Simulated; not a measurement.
# Bands of puckered SnTe monolayer along high-symmetry lines

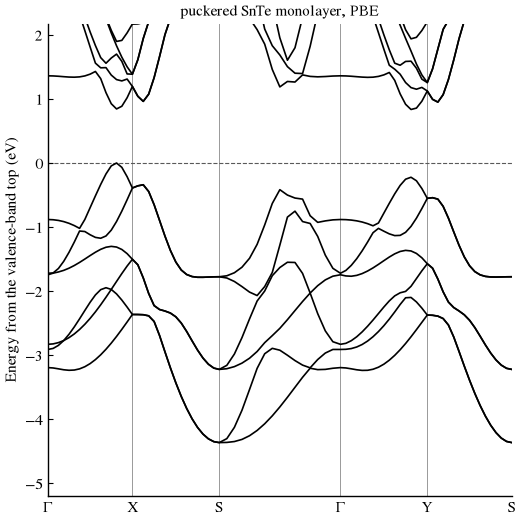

Puckered SnTe monolayer, a = 4.673 Å and b = 4.549 Å in the plane. These bands were computed with PBE (a plane-wave cutoff of 420 eV and 10 × 10 × 1 k-points). Zero is the top of the valence band.

On the lines shown, the highest filled state is between X and Γ (about 19 % of the way from X), the lowest empty one between Y and Γ (about 19 % of the way from Y). The gap is 0.84 eV, only 8 meV less than the smallest vertical one. Another minimum, between X and Γ (about 19 % of the way from X), lies only 8 meV higher. The uppermost set of filled bands, six in number, spans 4.4 eV on these lines. Spin–orbit coupling is left out.

The run (SCF, bands and DOS, PBE-D3(BJ), SnTe, 4 atoms, k-mesh 10×10×1, cutoff 420 eV) took 16 s on 2 threads of AMD EPYC 9R45 (Zen 5), shared host.
